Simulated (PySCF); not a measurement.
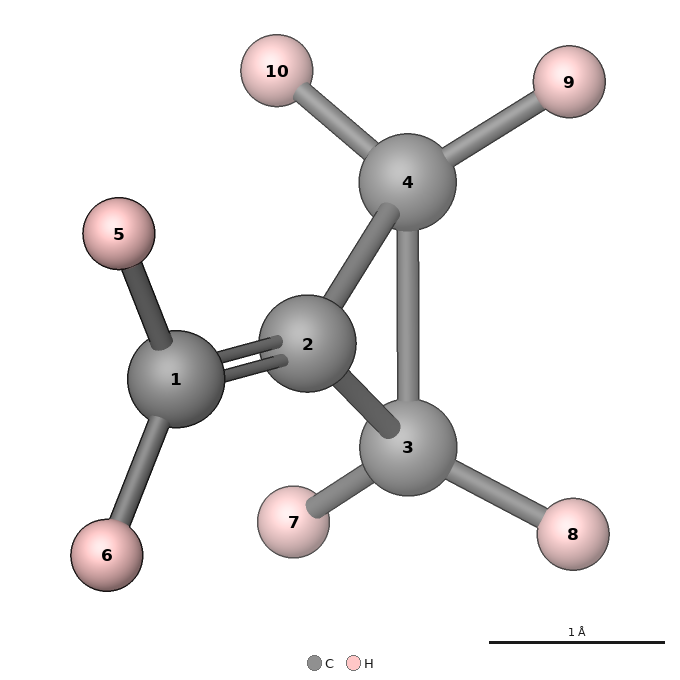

Orthographic view. Depth is shown by fading: the farther an atom, the more it takes the colour of the background. Geometry: a frame of a GFN2-xTB molecular-dynamics simulation, not a minimum.

Write a Z-matrix (Å, degrees) in the order of the atom numbers, with these reference atoms: 2 to 1; 3 to 2, 1; 4 to 2, 1, 3; 5 to 1, 2, 3; 6 to 1, 5, 2; 7 to 3, 2, 1; 8 to 3, 7, 2; 9 to 4, 2, 1; 10 to 4, 9, 2.

```
C  
C    1   1.314
C    2   1.508   1   146.2
C    2   1.512   1   150.7   3   150.9
H    1   1.109   2   121.9   3  -168.9
H    1   1.149   5   110.9   2   179.5
H    3   1.079   2   119.9   1    56.1
H    3   1.066   7   109.4   2   150.7
H    4   1.106   2   120.7   1    86.1
H    4   1.076   9   110.1   2   133.5
```

The PBE0/pcSseg-1 NMR shielding run behind this (10 atoms in its input) took 4.6 s of wall time on one thread of Intel Xeon Platinum 8488C, with a peak memory of 0.46 GiB. The host was shared with other jobs, which can slow a run.
